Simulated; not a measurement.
Molecular dynamics of WH₆O (part 1 of 4)

- system: WH₆O
- method: RKS B3LYP/def2-SVP

It belongs to a series of runs on one base structure; here: dynamics from the highest image of the converged band. Figures and captions count atoms from 1; the log counts them from 0 in places.

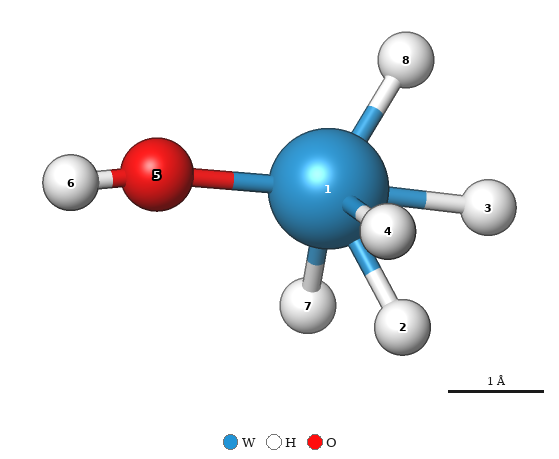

Fig. 1: The structure as given in the input (ball-and-stick view, seen at a tilt; atoms are numbered from 1 in the order of the input). Sticks mark near contacts. Bond lengths as drawn: H–O 0.96 Å, H–W 1.67 to 1.76 Å and O–W 1.89 Å.

Input:
```yaml
crystal:
  periodic: [false, false, false]
  atoms:
    - { symbol: W, position_ang: [-0.138432, 0.024221, -0.02335] }
    - { symbol: H, position_ang: [0.934757, -0.195243, 1.232355] }
    - { symbol: H, position_ang: [1.599704, 0.032249, -0.310278] }
    - { symbol: H, position_ang: [0.264441, 1.29657, 1.004834] }
    - { symbol: O, position_ang: [-1.990132, 0.000101, 0.345925] }
    - { symbol: H, position_ang: [-2.889153, -0.03775, 0.693949] }
    - { symbol: H, position_ang: [0.205278, -1.531044, 0.525531] }
    - { symbol: H, position_ang: [0.416138, 0.284594, -1.625564] }
basis:
  gaussian: { orbitals: def2-SVP }
hamiltonian:
  xc: b3lyp
md:
  timestep: 0.5
  n_steps: 200
  ensemble: nve
  temperature: 100.0
  initial_velocities: maxwell_boltzmann
  seed: 11600
```

Command:
```bash
dft run input.yaml --threads 1 --pin off --max-ram 2048MiB --backend cpu --events-out ev --progress --plain --runs-dir out
```

What the program printed:
```
Engine: dft, x86_64-unknown-linux-gnu
Functional definition: B3LYP
  parameter a0 = 0.2
  parameter ax = 0.72
  parameter ac = 0.81
  exchange = (1 - a0 - ax)*slater_x + ax*b88_x + a0*exact_x
  correlation = (1 - ac)*vwn_rpa_c + ac*lyp_c
831 factors; integrals over basis functions are off by at most 2.6e-4 eV
mean field evaluation 1: about -3962.9740 eV, gradient 5.0e1 eV
mean field evaluation 2: about -3933.6487 eV, gradient 1.3e2 eV
mean field evaluation 4: about -3967.5011 eV, gradient 6.4e0 eV
mean field evaluation 8: about -3967.6060 eV, gradient 1.9e-1 eV
mean field evaluation 16: about -3967.6061 eV, gradient 2.1e-5 eV
mean field -3967.60607421 eV, -145.8068338873 hartree, gradient 2.1e-5 eV, S^2 0.000000; 0 other end points of the search recorded, 0 dependent functions left out
the calculation of the forces begins
reference -3967.60635855 eV, -145.8068443365 hartree; 14, 14 occupied and 62, 62 virtual orbitals, 831 factors
md step     0: t =     0.00 fs  T =   100.0 K  F+E_penalty+E_count = -3967.60607421 eV  E_kin = 0.077556 eV  conserved = -3967.52851821 eV  (27 SCF iters)
these checks for a lower state are left out or cut short: starts, cluster_reference, orbital_swaps, neighbouring_geometries, increment
831 factors; integrals over basis functions are off by at most 2.6e-4 eV
mean field -3967.60521762 eV, -145.8068024080 hartree, gradient 2.3e-5 eV, S^2 0.000000; 0 other end points of the search recorded, 0 dependent functions left out
the calculation of the forces begins
reference -3967.60550185 eV, -145.8068128534 hartree; 14, 14 occupied and 62, 62 virtual orbitals, 831 factors
md step     1: t =     0.50 fs  T =    98.9 K  F+E_penalty+E_count = -3967.60521762 eV  E_kin = 0.076718 eV  conserved = -3967.52849997 eV  (30 SCF iters)
[... from here on the SCF iterations and repeated set-up lines of each step are left out, up to the last step ...]
md step     2: t =     1.00 fs  T =    95.9 K  F+E_penalty+E_count = -3967.60281901 eV  E_kin = 0.074360 eV  conserved = -3967.52845859 eV  (29 SCF iters)
md step     3: t =     1.50 fs  T =    91.7 K  F+E_penalty+E_count = -3967.59951582 eV  E_kin = 0.071105 eV  conserved = -3967.52841085 eV  (29 SCF iters)
md step     4: t =     2.00 fs  T =    87.3 K  F+E_penalty+E_count = -3967.59604936 eV  E_kin = 0.067676 eV  conserved = -3967.52837365 eV  (29 SCF iters)
md step     5: t =     2.50 fs  T =    83.4 K  F+E_penalty+E_count = -3967.59300062 eV  E_kin = 0.064643 eV  conserved = -3967.52835762 eV  (30 SCF iters)
md step     6: t =     3.00 fs  T =    80.3 K  F+E_penalty+E_count = -3967.59062133 eV  E_kin = 0.062257 eV  conserved = -3967.52836408 eV  (29 SCF iters)
md step     7: t =     3.50 fs  T =    77.9 K  F+E_penalty+E_count = -3967.58881332 eV  E_kin = 0.060428 eV  conserved = -3967.52838504 eV  (29 SCF iters)
md step     8: t =     4.00 fs  T =    75.9 K  F+E_penalty+E_count = -3967.58725550 eV  E_kin = 0.058849 eV  conserved = -3967.52840651 eV  (29 SCF iters)
md step     9: t =     4.50 fs  T =    73.8 K  F+E_penalty+E_count = -3967.58562240 eV  E_kin = 0.057207 eV  conserved = -3967.52841494 eV  (29 SCF iters)
md step    10: t =     5.00 fs  T =    71.4 K  F+E_penalty+E_count = -3967.58379226 eV  E_kin = 0.055388 eV  conserved = -3967.52840463 eV  (29 SCF iters)
md step    11: t =     5.50 fs  T =    69.0 K  F+E_penalty+E_count = -3967.58193068 eV  E_kin = 0.053548 eV  conserved = -3967.52838219 eV  (30 SCF iters)
md step    12: t =     6.00 fs  T =    67.1 K  F+E_penalty+E_count = -3967.58038477 eV  E_kin = 0.052021 eV  conserved = -3967.52836371 eV  (29 SCF iters)
md step    13: t =     6.50 fs  T =    65.8 K  F+E_penalty+E_count = -3967.57943309 eV  E_kin = 0.051067 eV  conserved = -3967.52836574 eV  (30 SCF iters)
md step    14: t =     7.00 fs  T =    65.3 K  F+E_penalty+E_count = -3967.57903997 eV  E_kin = 0.050647 eV  conserved = -3967.52839269 eV  (29 SCF iters)
md step    15: t =     7.50 fs  T =    64.9 K  F+E_penalty+E_count = -3967.57878858 eV  E_kin = 0.050355 eV  conserved = -3967.52843313 eV  (27 SCF iters)
md step    16: t =     8.00 fs  T =    63.9 K  F+E_penalty+E_count = -3967.57805331 eV  E_kin = 0.049587 eV  conserved = -3967.52846675 eV  (29 SCF iters)
md step    17: t =     8.50 fs  T =    61.7 K  F+E_penalty+E_count = -3967.57631344 eV  E_kin = 0.047838 eV  conserved = -3967.52847554 eV  (28 SCF iters)
md step    18: t =     9.00 fs  T =    58.0 K  F+E_penalty+E_count = -3967.57342764 eV  E_kin = 0.044973 eV  conserved = -3967.52845428 eV  (28 SCF iters)
md step    19: t =     9.50 fs  T =    53.3 K  F+E_penalty+E_count = -3967.56972092 eV  E_kin = 0.041310 eV  conserved = -3967.52841117 eV  (30 SCF iters)
md step    20: t =    10.00 fs  T =    48.3 K  F+E_penalty+E_count = -3967.56586111 eV  E_kin = 0.037498 eV  conserved = -3967.52836297 eV  (29 SCF iters)
md step    21: t =    10.50 fs  T =    44.2 K  F+E_penalty+E_count = -3967.56260121 eV  E_kin = 0.034274 eV  conserved = -3967.52832679 eV  (29 SCF iters)
md step    22: t =    11.00 fs  T =    41.5 K  F+E_penalty+E_count = -3967.56050978 eV  E_kin = 0.032196 eV  conserved = -3967.52831389 eV  (29 SCF iters)
md step    23: t =    11.50 fs  T =    40.6 K  F+E_penalty+E_count = -3967.55979277 eV  E_kin = 0.031467 eV  conserved = -3967.52832602 eV  (29 SCF iters)
md step    24: t =    12.00 fs  T =    41.1 K  F+E_penalty+E_count = -3967.56026526 eV  E_kin = 0.031910 eV  conserved = -3967.52835523 eV  (29 SCF iters)
md step    25: t =    12.50 fs  T =    42.7 K  F+E_penalty+E_count = -3967.56147699 eV  E_kin = 0.033090 eV  conserved = -3967.52838696 eV  (29 SCF iters)
md step    26: t =    13.00 fs  T =    44.5 K  F+E_penalty+E_count = -3967.56294026 eV  E_kin = 0.034534 eV  conserved = -3967.52840618 eV  (30 SCF iters)
md step    27: t =    13.50 fs  T =    46.4 K  F+E_penalty+E_count = -3967.56436185 eV  E_kin = 0.035957 eV  conserved = -3967.52840474 eV  (30 SCF iters)
md step    28: t =    14.00 fs  T =    48.2 K  F+E_penalty+E_count = -3967.56576304 eV  E_kin = 0.037375 eV  conserved = -3967.52838757 eV  (29 SCF iters)
md step    29: t =    14.50 fs  T =    50.3 K  F+E_penalty+E_count = -3967.56740537 eV  E_kin = 0.039035 eV  conserved = -3967.52837018 eV  (29 SCF iters)
md step    30: t =    15.00 fs  T =    53.1 K  F+E_penalty+E_count = -3967.56954898 eV  E_kin = 0.041178 eV  conserved = -3967.52837055 eV  (28 SCF iters)
md step    31: t =    15.50 fs  T =    56.5 K  F+E_penalty+E_count = -3967.57217995 eV  E_kin = 0.043783 eV  conserved = -3967.52839681 eV  (29 SCF iters)
md step    32: t =    16.00 fs  T =    59.9 K  F+E_penalty+E_count = -3967.57488969 eV  E_kin = 0.046449 eV  conserved = -3967.52844045 eV  (29 SCF iters)
md step    33: t =    16.50 fs  T =    62.6 K  F+E_penalty+E_count = -3967.57700366 eV  E_kin = 0.048522 eV  conserved = -3967.52848152 eV  (29 SCF iters)
md step    34: t =    17.00 fs  T =    63.7 K  F+E_penalty+E_count = -3967.57788952 eV  E_kin = 0.049390 eV  conserved = -3967.52849946 eV  (29 SCF iters)
md step    35: t =    17.50 fs  T =    62.9 K  F+E_penalty+E_count = -3967.57726812 eV  E_kin = 0.048783 eV  conserved = -3967.52848546 eV  (29 SCF iters)
md step    36: t =    18.00 fs  T =    60.5 K  F+E_penalty+E_count = -3967.57535449 eV  E_kin = 0.046909 eV  conserved = -3967.52844521 eV  (29 SCF iters)
md step    37: t =    18.50 fs  T =    57.2 K  F+E_penalty+E_count = -3967.57277486 eV  E_kin = 0.044380 eV  conserved = -3967.52839467 eV  (29 SCF iters)
md step    38: t =    19.00 fs  T =    54.1 K  F+E_penalty+E_count = -3967.57031919 eV  E_kin = 0.041967 eV  conserved = -3967.52835249 eV  (28 SCF iters)
md step    39: t =    19.50 fs  T =    52.0 K  F+E_penalty+E_count = -3967.56864931 eV  E_kin = 0.040317 eV  conserved = -3967.52833256 eV  (29 SCF iters)
md step    40: t =    20.00 fs  T =    51.2 K  F+E_penalty+E_count = -3967.56807977 eV  E_kin = 0.039740 eV  conserved = -3967.52833938 eV  (29 SCF iters)
md step    41: t =    20.50 fs  T =    51.8 K  F+E_penalty+E_count = -3967.56850711 eV  E_kin = 0.040140 eV  conserved = -3967.52836682 eV  (29 SCF iters)
md step    42: t =    21.00 fs  T =    53.0 K  F+E_penalty+E_count = -3967.56950679 eV  E_kin = 0.041106 eV  conserved = -3967.52840059 eV  (29 SCF iters)
md step    43: t =    21.50 fs  T =    54.3 K  F+E_penalty+E_count = -3967.57055747 eV  E_kin = 0.042133 eV  conserved = -3967.52842418 eV  (29 SCF iters)
md step    44: t =    22.00 fs  T =    55.3 K  F+E_penalty+E_count = -3967.57129669 eV  E_kin = 0.042870 eV  conserved = -3967.52842687 eV  (29 SCF iters)
md step    45: t =    22.50 fs  T =    55.8 K  F+E_penalty+E_count = -3967.57168345 eV  E_kin = 0.043273 eV  conserved = -3967.52841019 eV  (30 SCF iters)
md step    46: t =    23.00 fs  T =    56.2 K  F+E_penalty+E_count = -3967.57197045 eV  E_kin = 0.043582 eV  conserved = -3967.52838822 eV  (29 SCF iters)
md step    47: t =    23.50 fs  T =    56.9 K  F+E_penalty+E_count = -3967.57248725 eV  E_kin = 0.044108 eV  conserved = -3967.52837939 eV  (29 SCF iters)
md step    48: t =    24.00 fs  T =    58.0 K  F+E_penalty+E_count = -3967.57336091 eV  E_kin = 0.044967 eV  conserved = -3967.52839401 eV  (29 SCF iters)
md step    49: t =    24.50 fs  T =    59.2 K  F+E_penalty+E_count = -3967.57436160 eV  E_kin = 0.045935 eV  conserved = -3967.52842668 eV  (29 SCF iters)
md step    50: t =    25.00 fs  T =    60.0 K  F+E_penalty+E_count = -3967.57498758 eV  E_kin = 0.046529 eV  conserved = -3967.52845874 eV  (30 SCF iters)
md step    51: t =    25.50 fs  T =    59.7 K  F+E_penalty+E_count = -3967.57474557 eV  E_kin = 0.046275 eV  conserved = -3967.52847089 eV  (30 SCF iters)
md step    52: t =    26.00 fs  T =    58.0 K  F+E_penalty+E_count = -3967.57344868 eV  E_kin = 0.044995 eV  conserved = -3967.52845403 eV  (30 SCF iters)
md step    53: t =    26.50 fs  T =    55.4 K  F+E_penalty+E_count = -3967.57136080 eV  E_kin = 0.042948 eV  conserved = -3967.52841299 eV  (30 SCF iters)
md step    54: t =    27.00 fs  T =    52.6 K  F+E_penalty+E_count = -3967.56912187 eV  E_kin = 0.040758 eV  conserved = -3967.52836352 eV  (30 SCF iters)
md step    55: t =    27.50 fs  T =    50.5 K  F+E_penalty+E_count = -3967.56750724 eV  E_kin = 0.039183 eV  conserved = -3967.52832376 eV  (30 SCF iters)
md step    56: t =    28.00 fs  T =    50.1 K  F+E_penalty+E_count = -3967.56714319 eV  E_kin = 0.038836 eV  conserved = -3967.52830702 eV  (30 SCF iters)
md step    57: t =    28.50 fs  T =    51.5 K  F+E_penalty+E_count = -3967.56829588 eV  E_kin = 0.039979 eV  conserved = -3967.52831721 eV  (29 SCF iters)
md step    58: t =    29.00 fs  T =    54.7 K  F+E_penalty+E_count = -3967.57080836 eV  E_kin = 0.042461 eV  conserved = -3967.52834780 eV  (29 SCF iters)
md step    59: t =    29.50 fs  T =    59.1 K  F+E_penalty+E_count = -3967.57420399 eV  E_kin = 0.045820 eV  conserved = -3967.52838418 eV  (30 SCF iters)
md step    60: t =    30.00 fs  T =    63.8 K  F+E_penalty+E_count = -3967.57791537 eV  E_kin = 0.049506 eV  conserved = -3967.52840951 eV  (30 SCF iters)
md step    61: t =    30.50 fs  T =    68.5 K  F+E_penalty+E_count = -3967.58154582 eV  E_kin = 0.053133 eV  conserved = -3967.52841281 eV  (30 SCF iters)
md step    62: t =    31.00 fs  T =    73.0 K  F+E_penalty+E_count = -3967.58503927 eV  E_kin = 0.056644 eV  conserved = -3967.52839505 eV  (30 SCF iters)
md step    63: t =    31.50 fs  T =    77.7 K  F+E_penalty+E_count = -3967.58866181 eV  E_kin = 0.060292 eV  conserved = -3967.52837014 eV  (29 SCF iters)
md step    64: t =    32.00 fs  T =    83.1 K  F+E_penalty+E_count = -3967.59278786 eV  E_kin = 0.064431 eV  conserved = -3967.52835719 eV  (30 SCF iters)
md step    65: t =    32.50 fs  T =    89.3 K  F+E_penalty+E_count = -3967.59761096 eV  E_kin = 0.069243 eV  conserved = -3967.52836794 eV  (31 SCF iters)
md step    66: t =    33.00 fs  T =    96.1 K  F+E_penalty+E_count = -3967.60296745 eV  E_kin = 0.074569 eV  conserved = -3967.52839817 eV  (30 SCF iters)
md step    67: t =    33.50 fs  T =   103.1 K  F+E_penalty+E_count = -3967.60840083 eV  E_kin = 0.079971 eV  conserved = -3967.52843006 eV  (30 SCF iters)
md step    68: t =    34.00 fs  T =   109.6 K  F+E_penalty+E_count = -3967.61343346 eV  E_kin = 0.084990 eV  conserved = -3967.52844309 eV  (30 SCF iters)
md step    69: t =    34.50 fs  T =   115.3 K  F+E_penalty+E_count = -3967.61787760 eV  E_kin = 0.089451 eV  conserved = -3967.52842655 eV  (30 SCF iters)
md step    70: t =    35.00 fs  T =   120.7 K  F+E_penalty+E_count = -3967.62200156 eV  E_kin = 0.093617 eV  conserved = -3967.52838438 eV  (30 SCF iters)
md step    71: t =    35.50 fs  T =   126.5 K  F+E_penalty+E_count = -3967.62647149 eV  E_kin = 0.098140 eV  conserved = -3967.52833192 eV  (30 SCF iters)
md step    72: t =    36.00 fs  T =   133.9 K  F+E_penalty+E_count = -3967.63211413 eV  E_kin = 0.103826 eV  conserved = -3967.52828810 eV  (30 SCF iters)
md step    73: t =    36.50 fs  T =   143.6 K  F+E_penalty+E_count = -3967.63962025 eV  E_kin = 0.111353 eV  conserved = -3967.52826760 eV  (29 SCF iters)
md step    74: t =    37.00 fs  T =   156.1 K  F+E_penalty+E_count = -3967.64931298 eV  E_kin = 0.121037 eV  conserved = -3967.52827567 eV  (28 SCF iters)
md step    75: t =    37.50 fs  T =   171.2 K  F+E_penalty+E_count = -3967.66106496 eV  E_kin = 0.132758 eV  conserved = -3967.52830657 eV  (29 SCF iters)
md step    76: t =    38.00 fs  T =   188.3 K  F+E_penalty+E_count = -3967.67438978 eV  E_kin = 0.146044 eV  conserved = -3967.52834574 eV  (29 SCF iters)
md step    77: t =    38.50 fs  T =   206.7 K  F+E_penalty+E_count = -3967.68867179 eV  E_kin = 0.160296 eV  conserved = -3967.52837555 eV  (30 SCF iters)
md step    78: t =    39.00 fs  T =   225.7 K  F+E_penalty+E_count = -3967.70344231 eV  E_kin = 0.175059 eV  conserved = -3967.52838329 eV  (29 SCF iters)
md step    79: t =    39.50 fs  T =   245.3 K  F+E_penalty+E_count = -3967.71857693 eV  E_kin = 0.190209 eV  conserved = -3967.52836829 eV  (30 SCF iters)
md step    80: t =    40.00 fs  T =   265.6 K  F+E_penalty+E_count = -3967.73430623 eV  E_kin = 0.205963 eV  conserved = -3967.52834343 eV  (30 SCF iters)
md step    81: t =    40.50 fs  T =   287.1 K  F+E_penalty+E_count = -3967.75102031 eV  E_kin = 0.222692 eV  conserved = -3967.52832855 eV  (29 SCF iters)
md step    82: t =    41.00 fs  T =   310.3 K  F+E_penalty+E_count = -3967.76897216 eV  E_kin = 0.240634 eV  conserved = -3967.52833778 eV  (30 SCF iters)
md step    83: t =    41.50 fs  T =   334.8 K  F+E_penalty+E_count = -3967.78806605 eV  E_kin = 0.259696 eV  conserved = -3967.52837022 eV  (29 SCF iters)
md step    84: t =    42.00 fs  T =   360.3 K  F+E_penalty+E_count = -3967.80787178 eV  E_kin = 0.279461 eV  conserved = -3967.52841068 eV  (29 SCF iters)
md step    85: t =    42.50 fs  T =   386.1 K  F+E_penalty+E_count = -3967.82785518 eV  E_kin = 0.299416 eV  conserved = -3967.52843959 eV  (30 SCF iters)
md step    86: t =    43.00 fs  T =   411.6 K  F+E_penalty+E_count = -3967.84767394 eV  E_kin = 0.319229 eV  conserved = -3967.52844503 eV  (29 SCF iters)
md step    87: t =    43.50 fs  T =   437.0 K  F+E_penalty+E_count = -3967.86735850 eV  E_kin = 0.338930 eV  conserved = -3967.52842852 eV  (29 SCF iters)
md step    88: t =    44.00 fs  T =   462.7 K  F+E_penalty+E_count = -3967.88728663 eV  E_kin = 0.358884 eV  conserved = -3967.52840279 eV  (29 SCF iters)
md step    89: t =    44.50 fs  T =   489.4 K  F+E_penalty+E_count = -3967.90798219 eV  E_kin = 0.379597 eV  conserved = -3967.52838472 eV  (28 SCF iters)
md step    90: t =    45.00 fs  T =   517.6 K  F+E_penalty+E_count = -3967.92984608 eV  E_kin = 0.401458 eV  conserved = -3967.52838795 eV  (28 SCF iters)
md step    91: t =    45.50 fs  T =   547.4 K  F+E_penalty+E_count = -3967.95293685 eV  E_kin = 0.424519 eV  conserved = -3967.52841755 eV  (28 SCF iters)
md step    92: t =    46.00 fs  T =   578.2 K  F+E_penalty+E_count = -3967.97688406 eV  E_kin = 0.448415 eV  conserved = -3967.52846870 eV  (28 SCF iters)
md step    93: t =    46.50 fs  T =   609.2 K  F+E_penalty+E_count = -3968.00096192 eV  E_kin = 0.472434 eV  conserved = -3967.52852792 eV  (28 SCF iters)
md step    94: t =    47.00 fs  T =   639.2 K  F+E_penalty+E_count = -3968.02429762 eV  E_kin = 0.495719 eV  conserved = -3967.52857885 eV  (29 SCF iters)
md step    95: t =    47.50 fs  T =   667.3 K  F+E_penalty+E_count = -3968.04613247 eV  E_kin = 0.517524 eV  conserved = -3967.52860819 eV  (28 SCF iters)
md step    96: t =    48.00 fs  T =   692.9 K  F+E_penalty+E_count = -3968.06602685 eV  E_kin = 0.537413 eV  conserved = -3967.52861368 eV  (28 SCF iters)
md step    97: t =    48.50 fs  T =   716.0 K  F+E_penalty+E_count = -3968.08390005 eV  E_kin = 0.555294 eV  conserved = -3967.52860591 eV  (28 SCF iters)
md step    98: t =    49.00 fs  T =   736.6 K  F+E_penalty+E_count = -3968.09987472 eV  E_kin = 0.571272 eV  conserved = -3967.52860312 eV  (27 SCF iters)
md step    99: t =    49.50 fs  T =   754.8 K  F+E_penalty+E_count = -3968.11400932 eV  E_kin = 0.585390 eV  conserved = -3967.52861961 eV  (28 SCF iters)
md step   100: t =    50.00 fs  T =   770.3 K  F+E_penalty+E_count = -3968.12608963 eV  E_kin = 0.597434 eV  conserved = -3967.52865582 eV  (28 SCF iters)
md step   101: t =    50.50 fs  T =   782.6 K  F+E_penalty+E_count = -3968.13562495 eV  E_kin = 0.606927 eV  conserved = -3967.52869787 eV  (29 SCF iters)
md step   102: t =    51.00 fs  T =   790.8 K  F+E_penalty+E_count = -3968.14205763 eV  E_kin = 0.613332 eV  conserved = -3967.52872611 eV  (29 SCF iters)
md step   103: t =    51.50 fs  T =   794.7 K  F+E_penalty+E_count = -3968.14505455 eV  E_kin = 0.616328 eV  conserved = -3967.52872695 eV  (30 SCF iters)
md step   104: t =    52.00 fs  T =   794.3 K  F+E_penalty+E_count = -3968.14470467 eV  E_kin = 0.616005 eV  conserved = -3967.52870010 eV  (27 SCF iters)
md step   105: t =    52.50 fs  T =   790.2 K  F+E_penalty+E_count = -3968.14151838 eV  E_kin = 0.612862 eV  conserved = -3967.52865673 eV  (28 SCF iters)
md step   106: t =    53.00 fs  T =   783.5 K  F+E_penalty+E_count = -3968.13624603 eV  E_kin = 0.607633 eV  conserved = -3967.52861328 eV  (28 SCF iters)
```

Time and hardware: the B3LYP/def2-SVP dynamics run behind this (8 atoms in its input) took 3.8 min of wall time on one thread of AMD EPYC 9R45 (Zen 5), with a peak memory of 0.16 GiB. The host was shared, and the program was a development build.
